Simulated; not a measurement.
**1T-FeClBr monolayer in a perpendicular field**

Aim: how the 1T-FeClBr monolayer screens a field along its normal, and what the field does to its bands. A positive field points along +c.

Program: an electronic-structure code. Level of theory: plane-wave DFT, PBE-D3(BJ), built-in PAW. Results are calculated unless marked as measured.

## Step 1: Starting point

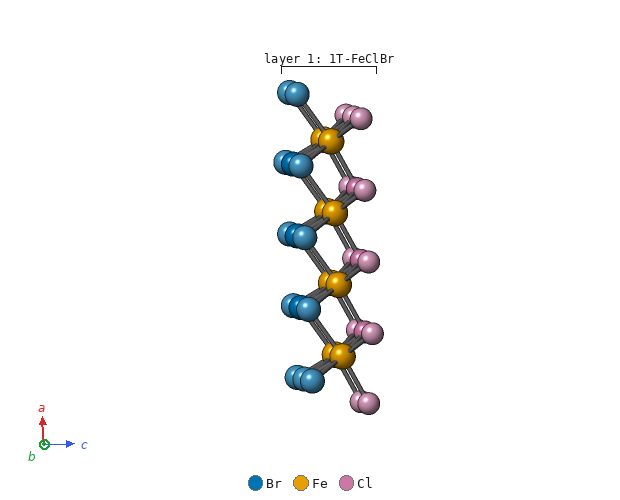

Start, viewed from the side, with the c axis across the page; bromine blue, iron orange, chlorine pink. 3×1×1 cells are drawn. Some periodic images of atoms are drawn too.

The cell holds 3 atoms: 1 Br, 1 Fe and 1 Cl. Its edges and angles: a = 3.472 Å, b = 3.472 Å, c = 36.166 Å, α = 90.0°, β = 90.0°, γ = 120.0°. Vacuum lies along c.

## Step 2: Relaxation

The starting cell is a guess, so the in-plane lattice and the atoms are relaxed first, with the slab cut off from its images along the normal.

File input.yaml:

```yaml
crystal:
  lattice:
    - [3.471932, 0.0, 0.0]
    - [-1.735966, 3.0067813122, 0.0]
    - [0.0, 0.0, 36.1655211805]
  atoms:
    - { symbol: Br, position: [0.6666666667, 0.3333333333, 0.4645308419] }
    - { symbol: Fe, position: [0.0, 0.0, 0.5046249647], spin: 4.0 }
    - { symbol: Cl, position: [0.3333333333, 0.6666666667, 0.5354691581] }
  periodic: [true, true, false]
magnetization:
  spin_polarized: true
kpoints:
  mp_grid: { grid: [12, 12, 1] }
hamiltonian:
  xc: pbe
  dispersion: d3bj
scf:
  occupations: { method: fermi_dirac, width: 0.05 }
  convergence: { dr2_threshold: 1.0e-09 }
relax:
  f_tol: 0.004
  max_steps: 90
  cell: {}
output:
  write_potential: true
  write_density: true
  volumetric_format: npy
```

Started as:

```bash
$ dft run input.yaml --threads 2 --pin off --max-ram 3072MiB --backend cpu --events-out ev --progress --plain --runs-dir out
```

Numbers of over 12 decimals in the logs are rounded to 6 here.

Log:

```text
Warning: relax.cell: scf.convergence.dr2_threshold = 1e-9 eV is looser than the 1.90002905363e-10 eV advised for a relaxation that steers and ends on the stress (1e-10 eV for each atom of the cell: 3, times the square of relax.cell.stress_2d_tol = 0.05 N/m over 12.6 Å (the atoms' height at the walk's start and 5 Å past either face), 3.979e-2 GPa, over a crystal's default 0.05). What an SCF threshold leaves in a stress goes as its square root, and in the free energy as the threshold itself, and one threshold admits the most on a small cell: [figures from the program's tests cut] Set scf.convergence.dr2_threshold to 1.90002905363e-10 eV or tighter. [rest of the remark cut]
Engine: dft, x86_64-unknown-linux-gnu
Pseudopotentials: kind: paw
Pseudopotential: Br, paw, valence charge 7, recommended cutoff 420 eV (normal), Br.paw
Pseudopotential: Fe, paw, valence charge 16, recommended cutoff 420 eV (normal), Fe.paw
Pseudopotential: Cl, paw, valence charge 7, recommended cutoff 420 eV (normal), Cl.paw
Functional definition: PBE
  parameter kappa = 0.804
  parameter beta = 0.066725
  exchange = pbe_x(kappa = kappa, mu = beta*pi^2/3)
  correlation = pbe_c(beta = beta)
Crystal: 3 atoms, lattice volume = 377.544 Å³
Basis set: ecut = 420 eV, 7363 PW (Γ), exchange–correlation on 48×48×486 points (8 copies of the dense FFT grid, shifted against one another)
Bands: 21, of which v1, the nominal top of the filled ones, is band 15 counted from 1 (14 counted from 0)
Symmetry: 6 space group operations
Space group: P3m1 (ITA 156), of the structure as read, at distance tolerance 7.2e-5 Å
Magnetic group: BNS 156.49 (UNI 1279), of the structure as read, at distance tolerance 7.2e-5 Å
k-points: 19 of 144 (time reversal used)
Non-local potential: Br, projectors of the file, l = 0: 2, l = 1: 2, l = 2: 2
Non-local potential: Fe, projectors of the file, l = 0: 3, l = 1: 2, l = 2: 3, l = 3: 1
Non-local potential: Cl, projectors of the file, l = 0: 2, l = 1: 2, l = 2: 2
PAW form: soft (Blöchl's): semilocal exchange-correlation on the pseudo side does not see the compensation charge
PAW one-centre angular grid: Br, 110 points (default); XC on 64 Gauss nodes
PAW one-centre angular grid: Fe, 590 points (default); XC on 64 Gauss nodes
PAW one-centre angular grid: Cl, 110 points (default); XC on 64 Gauss nodes
Initial density: superposition of atomic densities (neutral atoms: chi_scale 0, normalization atom)
Starting moments: Σ|m| = 4 μB on 1 of 3 sites
Initial wavefunctions: pseudopotential atomic-orbital guess
Functional: x = pbe(κ = 0.804, μ = 0.219515), c = pbe(β = 0.066725)
iter 1 solved again at ethr=1.31e-3 eV; its pass at ethr=3.10e-3 eV (dr2=3.93e-1 eV) is discarded
SCF iter   1: F=—  HF=-8344.257329 eV  |F-HF|=—  |Δ(HF+E_count)|=         —  Δρ=6.60e-3 (↑6.55e-3 ↓6.60e-3)  dr2=3.91e-1  dr2_m=5.55e-2  M=4.000 μB ∫|m|=4.012 μB  β_m=0.30  ethr=1.31e-3  ⟨swp⟩=1.3  Hψ=9216  notcnv=0
Mixer restart at iter 1: flushing history
preconditioner: auto → LDOS  [metal: Δε(μ)=0.030 eV  Ē_g=10.892 eV  σ=0.050 eV  W_gap=0.15  n_scr=20 (ndim 8)  ℏωp=9.0 eV  f_vac=0.819  D(μ)=1.81/eV (n_scr^D=10)]
spin=Collinear: LDOS preconditioning applied to the charge; magnetization (m = ρ↑ − ρ↓) channel mixes plain (no charge-response kernel on spin).
SCF iter   2: F=—  HF=-8344.539636 eV  |F-HF|=—  |Δ(HF+E_count)|=   2.82e-1  Δρ=4.82e-3 (↑4.42e-3 ↓4.82e-3)  dr2=1.52e-1  dr2_m=2.96e-2  M=4.000 μB ∫|m|=4.013 μB  β_m=0.42  ethr=1.30e-3  ⟨swp⟩=4.9  Hψ=1985  notcnv=0  defer=4
SCF iter   3: F=—  HF=-8344.796734 eV  |F-HF|=—  |Δ(HF+E_count)|=         —  Δρ=3.85e-3 (↑3.85e-3 ↓2.84e-3)  dr2=4.01e-2  dr2_m=2.42e-2  M=4.000 μB ∫|m|=4.015 μB  β_m=0.42  ethr=5.06e-4  ⟨swp⟩=5.0  Hψ=2319  notcnv=0  defer=29
SCF iter   4: F=—  HF=-8344.834838 eV  |F-HF|=—  |Δ(HF+E_count)|=         —  Δρ=2.70e-3 (↑2.70e-3 ↓2.09e-3)  dr2=1.31e-2  dr2_m=1.42e-2  M=4.000 μB ∫|m|=4.015 μB  β_m=0.42  ethr=1.34e-4  ⟨swp⟩=2.3  Hψ=1073  notcnv=0  defer=31
SCF iter   5: F=—  HF=-8344.862837 eV  |F-HF|=—  |Δ(HF+E_count)|=   2.80e-2  Δρ=1.84e-3 (↑1.84e-3 ↓1.49e-3)  dr2=6.51e-3  dr2_m=7.00e-3  M=4.000 μB ∫|m|=4.016 μB  β_m=0.71  ethr=4.38e-5  ⟨swp⟩=2.3  Hψ=1142  notcnv=0  defer=31
SCF iter   6: F=—  HF=-8344.883352 eV  |F-HF|=—  |Δ(HF+E_count)|=   2.05e-2  Δρ=3.95e-4 (↑1.55e-4 ↓3.95e-4)  dr2=6.87e-4  dr2_m=1.47e-4  M=3.999 μB ∫|m|=4.019 μB  β_m=0.73  ethr=2.17e-5  ⟨swp⟩=3.4  Hψ=1859  notcnv=0  defer=31
SCF iter   7: F=—  HF=-8344.883814 eV  |F-HF|=—  |Δ(HF+E_count)|=   4.62e-4  Δρ=2.03e-4 (↑1.75e-4 ↓2.03e-4)  dr2=1.54e-4  dr2_m=5.20e-5  M=3.999 μB ∫|m|=4.019 μB  β_m=0.82  ethr=2.29e-6  ⟨swp⟩=3.1  Hψ=1695  notcnv=0  defer=32
SCF iter   8: F=—  HF=-8344.883903 eV  |F-HF|=—  |Δ(HF+E_count)|=   8.90e-5  Δρ=1.13e-4 (↑6.52e-5 ↓1.13e-4)  dr2=9.37e-5  dr2_m=9.24e-6  M=3.999 μB ∫|m|=4.019 μB  β_m=0.74  ethr=5.12e-7  ⟨swp⟩=2.7  Hψ=1652  notcnv=0  defer=32
SCF iter   9: F=—  HF=-8344.883902 eV  |F-HF|=—  |Δ(HF+E_count)|=   1.64e-6  Δρ=3.07e-5 (↑8.29e-6 ↓3.07e-5)  dr2=2.02e-6  dr2_m=8.75e-7  M=3.999 μB ∫|m|=4.019 μB  β_m=0.83  ethr=3.12e-7  ⟨swp⟩=3.0  Hψ=1620  notcnv=0  defer=32
SCF iter  10: F=—  HF=-8344.883913 eV  |F-HF|=—  |Δ(HF+E_count)|=   1.14e-5  Δρ=8.50e-6 (↑8.50e-6 ↓4.98e-6)  dr2=5.61e-7  dr2_m=7.13e-8  M=3.999 μB ∫|m|=4.019 μB  β_m=0.79  ethr=6.74e-9  ⟨swp⟩=2.9  Hψ=1749  notcnv=0  defer=32
SCF iter  11: F=—  HF=-8344.883913 eV  |F-HF|=—  |Δ(HF+E_count)|=   1.45e-7  Δρ=2.49e-6 (↑2.36e-6 ↓2.49e-6)  dr2=7.64e-8  dr2_m=1.25e-8  M=3.999 μB ∫|m|=4.019 μB  β_m=0.76  ethr=1.87e-9  ⟨swp⟩=2.7  Hψ=1379  notcnv=0  defer=32
SCF iter  12: F=—  HF=-8344.883913 eV  |F-HF|=—  |Δ(HF+E_count)|=   8.42e-8  Δρ=9.34e-7 (↑7.98e-7 ↓9.34e-7)  dr2=7.10e-9  dr2_m=1.03e-9  M=3.999 μB ∫|m|=4.019 μB  β_m=0.75  ethr=2.55e-10  ⟨swp⟩=3.1  Hψ=1652  notcnv=0  defer=32
SCF iter  13: F=—  HF=-8344.883913 eV  |F-HF|=—  |Δ(HF+E_count)|=   2.68e-8  Δρ=3.34e-7 (↑3.34e-7 ↓2.11e-7)  dr2=3.63e-10  dr2_m=1.84e-10  M=3.999 μB ∫|m|=4.019 μB  β_m=0.76  ethr=2.37e-11  ⟨swp⟩=2.9  Hψ=1570  notcnv=0  defer=32
SCF iter  14: F=-8344.883913 eV  HF=-8344.883913 eV  |F-HF|=2.07e-10  |Δ(HF+E_count)|=  9.20e-10  Δρ=7.22e-8 (↑3.89e-8 ↓7.22e-8)  dr2=1.10e-11  dr2_m=8.30e-12  M=3.999 μB ∫|m|=4.019 μB  ethr=1.21e-12  ⟨swp⟩=7.7  Hψ=5766  notcnv=0
SCF 1 converged in 14 iterations: F = -8344.883913 eV  dr2 = 1.10e-11
  greatest PAW one-centre occupation: 1.005 electrons in one spin orbital (limit 2), on the Fe atom at site 1 (counted from 0), in its partial waves of l = 1
[...]
spin=Collinear: LDOS preconditioning applied to the charge; magnetization (m = ρ↑ − ρ↓) channel mixes plain (no charge-response kernel on spin).
SCF iter   2: F=—  HF=-8345.490888 eV  |F-HF|=—  |Δ(HF+E_count)|=   9.44e-3  Δρ=6.51e-5 (↑6.51e-5 ↓3.71e-5)  dr2=1.28e-6  dr2_m=1.06e-6  M=4.000 μB ∫|m|=4.027 μB  β_m=0.63  ethr=2.65e-8  ⟨swp⟩=3.9  Hψ=2335  notcnv=0
SCF iter   3: F=—  HF=-8345.493107 eV  |F-HF|=—  |Δ(HF+E_count)|=   2.22e-3  Δρ=6.87e-6 (↑6.87e-6 ↓4.27e-6)  dr2=2.69e-7  dr2_m=1.15e-8  M=4.000 μB ∫|m|=4.027 μB  β_m=0.59  ethr=4.28e-9  ⟨swp⟩=3.6  Hψ=1835  notcnv=0
SCF iter   4: F=—  HF=-8345.493173 eV  |F-HF|=—  |Δ(HF+E_count)|=   6.64e-5  Δρ=1.30e-6 (↑1.30e-6 ↓8.59e-7)  dr2=7.26e-9  dr2_m=1.10e-9  M=4.000 μB ∫|m|=4.027 μB  β_m=0.58  ethr=8.97e-10  ⟨swp⟩=2.9  Hψ=1509  notcnv=0  defer=1
SCF iter   5: F=—  HF=-8345.493312 eV  |F-HF|=—  |Δ(HF+E_count)|=   1.39e-4  Δρ=5.19e-7 (↑5.19e-7 ↓5.15e-7)  dr2=5.61e-9  dr2_m=5.35e-10  M=4.000 μB ∫|m|=4.027 μB  β_m=0.73  ethr=2.42e-11  ⟨swp⟩=4.3  Hψ=2389  notcnv=0  defer=7
SCF iter   6: F=—  HF=-8345.493312 eV  |F-HF|=—  |Δ(HF+E_count)|=   1.21e-7  Δρ=2.24e-7 (↑2.24e-7 ↓2.05e-7)  dr2=1.22e-9  dr2_m=6.33e-11  M=4.000 μB ∫|m|=4.027 μB  β_m=0.72  ethr=1.87e-11  ⟨swp⟩=2.1  Hψ=1245  notcnv=0  defer=7
iter 7 met the thresholds in force, and the SCF goes on: an eigenvalue changes by 3.98 meV, over its tolerance of 0.05 meV (output.eigenvalues, Limitations)
SCF iter   7: F=-8345.493312 eV  HF=-8345.493312 eV  |F-HF|=2.27e-9  |Δ(HF+E_count)|=   8.22e-9  Δρ=8.41e-8 (↑8.41e-8 ↓7.23e-8)  dr2=6.33e-11  dr2_m=4.97e-12  M=4.000 μB ∫|m|=4.027 μB  β_m=0.68  ethr=3.33e-12  ⟨swp⟩=16.6  Hψ=6779  notcnv=0
iter 8 met the thresholds in force, and the SCF goes on: an eigenvalue changes by 2.04 meV, over its tolerance of 0.05 meV (output.eigenvalues, Limitations)
SCF iter   8: F=-8345.493312 eV  HF=-8345.493312 eV  |F-HF|=4.86e-10  |Δ(HF+E_count)|=   1.71e-9  Δρ=3.45e-8 (↑2.28e-8 ↓3.45e-8)  dr2=1.67e-11  dr2_m=1.62e-12  M=4.000 μB ∫|m|=4.027 μB  β_m=1.00  ethr=1.00e-12  ⟨swp⟩=6.4  Hψ=4472  notcnv=0
Mixer restart at iter 8: flushing history
iter 9 met the thresholds in force, and the SCF goes on: an eigenvalue changes by 0.08 meV, over its tolerance of 0.05 meV (output.eigenvalues, Limitations)
SCF iter   9: F=-8345.493312 eV  HF=-8345.493312 eV  |F-HF|=2.87e-10  |Δ(HF+E_count)|=  5.93e-10  Δρ=7.76e-8 (↑4.22e-8 ↓7.76e-8)  dr2=2.54e-10  dr2_m=1.77e-12  M=4.000 μB ∫|m|=4.027 μB  β_m=1.00  ethr=1.00e-12  ⟨swp⟩=8.1  Hψ=4728  notcnv=0  κ⁻¹=1.0e0(r=1)
SCF iter  10: F=-8345.493312 eV  HF=-8345.493312 eV  |F-HF|=9.09e-12  |Δ(HF+E_count)|=  7.82e-11  Δρ=1.24e-8 (↑8.84e-9 ↓1.24e-8)  dr2=6.34e-12  dr2_m=7.59e-14  M=4.000 μB ∫|m|=4.027 μB  ethr=1.00e-12  ⟨swp⟩=6.2  Hψ=4268  notcnv=0
WARN: dispersion: an atom stands within reach of a switch of its C6 between two reference coordination numbers of its element: through that C6 alone, e_disp changes by 0.025 eV or more while the distances to its neighbours run over a stretch of 0.05 Å that contains this geometry (sites counted from 0 in the run's list of atoms or, in a supercell that it derives, in that cell's: here a list of 3) — site 1 (Fe): coordination number 5.274 (about 4.98 to 5.57 with every neighbour 0.05 Å farther or nearer), switch near 5.393 between the references 1.648 (weight 1.00) and 9.138 (weight 0.00), e_disp changing by some 0.12 eV. [rest of the remark cut]
SCF 14 converged in 10 iterations: F = -8345.493312 eV  dr2 = 6.34e-12
relax step  14: F+E_penalty+E_count = -8345.49331241 eV  Δ(F+E_penalty+E_count) = -6.881e-4 eV  max|allowed force component| = 1.039e-3 eV/Å  Δτ_max = 0.0000 Å  P = -0.001 N/m  Ω = 401.738 Å³  fix = [c, alpha, beta]  reactions: c -0.000 N/m  stress off target by 6.79e-4 N/m on what of the cell is left free  SCF on the basis re-selected at this cell (its energy is not comparable with the rows above)  (10 SCF iters)
basis re-selected at this cell: Δ(F+E_penalty+E_count) = -6.881e-4 eV, ΔP = +0.001 N/m vs the last step (what re-selecting the basis moved, of the pressure what is left beyond the Pulay correction that the steps carried, after the strain that the cell walked since its last selection, with what the two solves' SCF thresholds leave and, on support functions, any second-order correction that the steps lacked; it is no m [...]
WARN: The output density's exchange-correlation potential varies sharply where the density is thin. Do not read a vacuum level from v_tot or v_xc, or from such a field of the output density. On a cell that repeats whose density bears no net charge and no dipole along the vacuum's axis use v_es (v_loc + v_h of the components); under efield.dipole_correction with no amplitude use v_es + v_field, which holds any externa [...]
SCF converged after 10 iterations
an eigenvalue changed by more than its tolerance at an iteration that met the thresholds in force, so the SCF went on 3 times, its first undamped step at iteration 8: the last check found none over its tolerance
Magnetization: 4.0000 μB (17.0000 up, 13.0000 down)
Absolute magnetization: 4.0260 μB (∫|ρ↑−ρ↓|, with the PAW one-centre terms)
Spin contamination: 0.0145 ħ² per cell (⟨S²⟩ above its minimum at these occupations)
Per-site moments (μB) at R_I (Å): [(0.174172, 1.068851), (3.452800, 1.019327), (0.149135, 1.019327)]
Free energy (F): -8345.493312 eV
Harris-Foulkes:  -8345.493312 eV  (|F-HF|=9.09e-12)
Internal energy: -8345.474123 eV  (E = F + TS)
E sigma→0 (E₀):  -8345.483718 eV
Entropy (-TS):   -0.019189 eV (-6.396 meV/atom)
Fermi energy:    -5.255825 eV
--- Per-component energies (eV) ---
  E_band       = -780.583454
  E_kinetic    = 634.908450
  E_local      = -60409.563661  (includes V_loc(G=0)·N_el)
  E_nonlocal   = 329.759989
  E_hartree    = 29675.588663
  E_xc         = -485.171388
  E_vxc        = -371.615008  (∫ρ·V_xc dr)
  E_paw        = -4277.743245  (= ΣΔE_a)
  E_vpaw       = -315.251587  (= ΣTr[D̂ρ^β])
  E_aug_tail   = 0.000943  (compensation charges beyond the density's cutoff)
  E_ewald      = 26187.381050
  E_disp       = -0.634924  (pairwise vdW)
  E_smearing   = -0.019189  (= −TS)
  E_closure    = -0.000000  (closes the sum)
  Σ components = -8345.493312   (vs F -8345.493312, Δ=0.00e0)
--- Forces (eV/Å), atoms counted from 1 ---
  atom   1  Br     0.00000000    -0.00000000     0.00103946
  atom   2  Fe    -0.00000000     0.00000000    -0.00003885
  atom   3  Cl     0.00000000     0.00000000    -0.00100058
  max |Σ_I F_I| component: 2.88e-8 eV/Å
--- 2D stress c σ (N/m, compression-positive) ---
       -0.000679       0.000000       0.000000
        0.000000      -0.000679      -0.000000
        0.000000      -0.000000      -0.000000
  P = ½ c Tr σ = -0.0007 N/m
--- Band table (eV; the first three rows and the last of 38) ---
  k-point 0 ↑: bands = [... 11 lower, -8.3670, -8.2057, -7.6313, -7.6313, -6.0475, -6.0475, -2.1193, -0.7374, ... 2 higher]
  k-point 1 ↑: bands = [... 11 lower, -8.4332, -8.2562, -7.6515, -7.5969, -6.2908, -6.0916, -1.8598, -0.5097, ... 2 higher]
  k-point 2 ↑: bands = [... 11 lower, -8.4022, -8.2171, -7.6916, -7.5781, -6.7369, -6.1824, -1.2662, -0.1745, ... 2 higher]
  k-point 18 ↓: bands = [... 11 lower, -8.6470, -5.0630, -4.9863, -4.8584, -3.9448, -3.7636, 0.1597, 1.5731, ... 2 higher]
  the weakly bound empty levels are not read free of the cell's end (no_gap_told)
--- Relaxed structure (13 steps of the walk, 11 accepted, 1 SCFs on fresh bases) ---
  F+E_penalty+E_count = -8345.49331241 eV   max|allowed force component| = 1.039e-3 eV/Å   (the final SCF, on the basis selected at the relaxed cell)
  cell:  # Å, volume = 401.7382 Å³
    - [3.581450, 0, 0]
    - [-1.790725, 3.101627, 0]
    - [0, 0, 36.1655211805]
  atoms:
    - { symbol: Br, position: [0.666667, 0.333333, 0.460285] }
    - { symbol: Fe, position: [0, 0, 0.503464] }
    - { symbol: Cl, position: [0.333333, 0.666667, 0.540876] }
```

Run time: 3 min. Hardware: 2 threads of Intel Xeon 6975P-C (Granite Rapids), shared host; peak memory 0.76 GiB.

Step by step:

| step | energy less that of the first step (eV) | largest force component (eV/Å) | volume (Å³) |
| --- | --- | --- | --- |
| 1 | 0.0000 | 2.3448 | 377.54 |
| 2 | -0.4201 | 0.7690 | 379.92 |
| 3 | -0.4435 | 0.4497 | 380.23 |
| 4 | -0.5634 | 2.7010 | 391.86 |
| 5 | -0.2688 | 1.3748 | 430.25 |
| 6 | -0.5443 | 0.7241 | 398.63 |
| 7 | -0.5930 | 0.3478 | 394.87 |
| 8 | -0.6065 | 0.0864 | 406.14 |
| 9 | -0.6069 | 0.0807 | 405.50 |
| 10 | -0.6079 | 0.0777 | 403.67 |
| 11 | -0.6086 | 0.0284 | 402.36 |
| 12 | -0.6087 | 0.0058 | 401.64 |
| 13 | -0.6087 | 0.0009 | 401.74 |
| 14* | -0.6094 | 0.0010 | 401.74 |

Relaxation steps marked * repeat the geometry before them on a plane-wave basis chosen anew for their cell, so energy and pressure can jump there. Relaxation steps 5, 6 were tried and not accepted.

The run keeps the 6 symmetry operations that it works with, so distortions that break them were not tested.

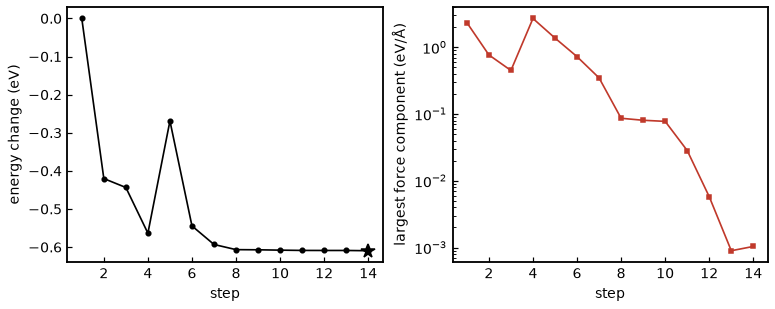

Energy and largest force along the relaxation. Stars mark steps on a basis chosen anew.

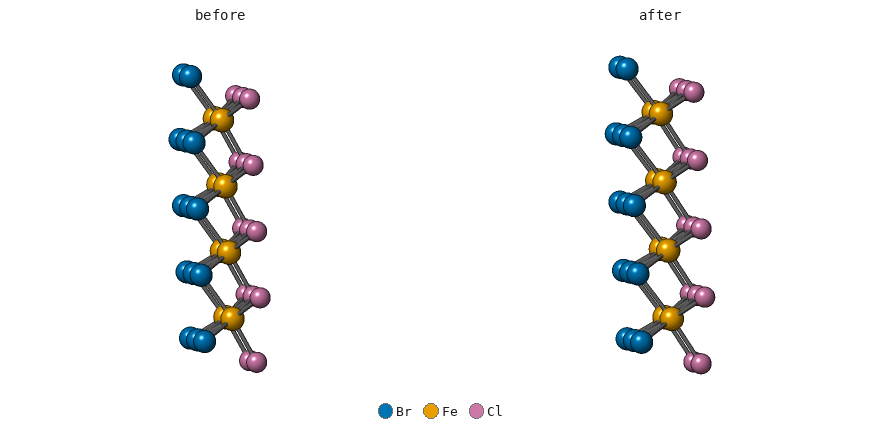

The structure before and after the relaxation, drawn at the same scale.

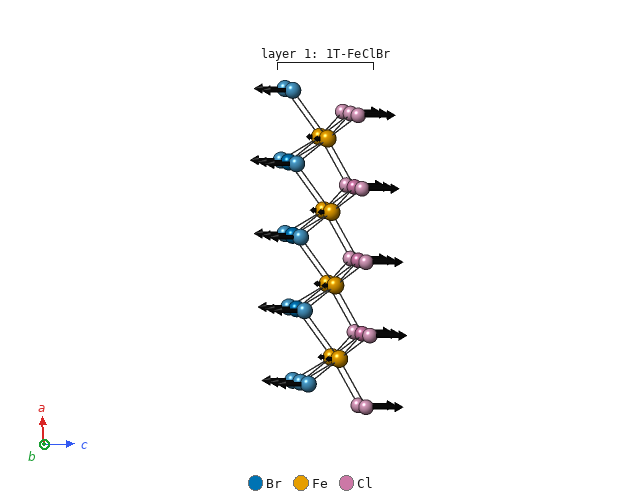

Displacements in the relaxation, exaggerated, measured against the changing cell; the longest in the cell stands for 0.20 Å. 3×1×1 cells are drawn. Some periodic images of atoms are drawn too.

| cell as run | before | after | change |
| --- | --- | --- | --- |
| a (Å) | 3.472 | 3.581 | +3.2 % |
| b (Å) | 3.472 | 3.581 | +3.2 % |

The atoms that moved most (Å, along periodic axes as changes of fractional coordinates times the final cell, across vacuum about the mean position):

| atom | dx | dy | dz | length |
| --- | --- | --- | --- | --- |
| Cl3 | 0.000 | 0.000 | 0.196 | 0.196 |
| Br1 | 0.000 | 0.000 | -0.154 | 0.154 |
| Fe2 | 0.000 | 0.000 | -0.042 | 0.042 |

The relaxed structure:

```xyz
3
Lattice="3.5815 0.0000 0.0000 -1.7907 3.1016 0.0000 0.0000 0.0000 36.1655" Properties=species:S:1:pos:R:3
Br    1.7907    1.0339   16.6465
Fe    0.0000    0.0000   18.2080
Cl    0.0000    2.0678   19.5611
```

Numbers from this step:

- energy at zero smearing: -8345.4837 eV
- total moment: 4.000 μB
- site moments: 0.1742, 3.453, 0.1491 μB

Site moment by atom:

| atom | site moment (μB) |
| --- | --- |
| Br1 | 0.17 |
| Fe2 | 3.45 |
| Cl3 | 0.15 |

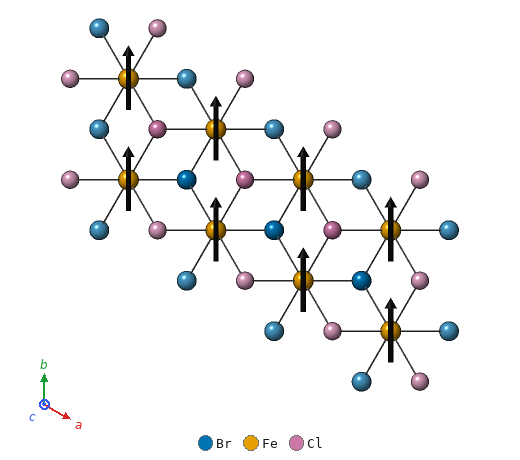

Site moment as arrows, the longest 3.45 μB. Up and down stand for the sign. Arrows give size and sign along the axis of quantisation, drawn up and down the page. 3×1×1 cells are drawn. Some periodic images of atoms are drawn too.

The lattice constant a goes from 3.472 to 3.581 Å.

(Continued in part 2 of 2.)

[Logs are printed without paths, hosts, clocks, repeated set-up lines and the standing remarks that a program may print on its own settings, such as how far it seeks lower states.]

[Hosts, paths, dates, database ids (printed as entryN), source tags and the programs' standing remarks are cut or masked in the printed files.]

[Maps of the electrostatic potential energy from the program leave out the sawtooth potential of an applied field or a dipole correction, so their vacuum need not be flat; planar profiles and work functions include it.]
